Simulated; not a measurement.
# Electrostatic potential of Na/W(110)

A slab of Na/W(110) between vacuum on both sides (PBE, 6 × 6 k-points in the plane). The curve is the electrostatic potential energy of an electron, averaged over planes parallel to the surface; zero is the Fermi level.

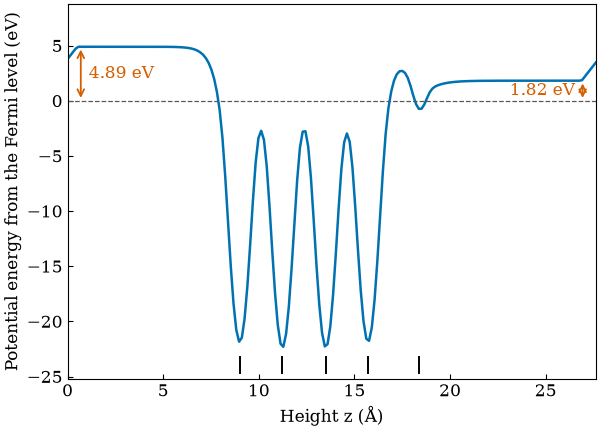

Away from the slab the potential is flat, and its height above the Fermi level is the work function: 1.82 eV on the upper face and 4.89 eV on the lower one. The difference of 3.07 eV is the step that the slab's dipole makes between its two sides. The kink at the cell's edge is the counter-step of the dipole correction. The ticks at the foot mark the five atomic layers, the adsorbate among them, 9.4 Å from the first to the last. There is one Na atom to 28.2 Å² of surface. Na sits on the upper face alone. The lower face is bare. Near the atoms the curve depends on how their cores are smoothed; only its flat parts count here. With so few layers the work function can still change by about a tenth of an eV as the slab grows.

Values given without a source come from calculations.

Run time: 1.9 min on 4 threads of Arm Neoverse N1, shared host (SCF, PBE, NaW16, 17 atoms, k-mesh 6×6×1, cutoff 420 eV).
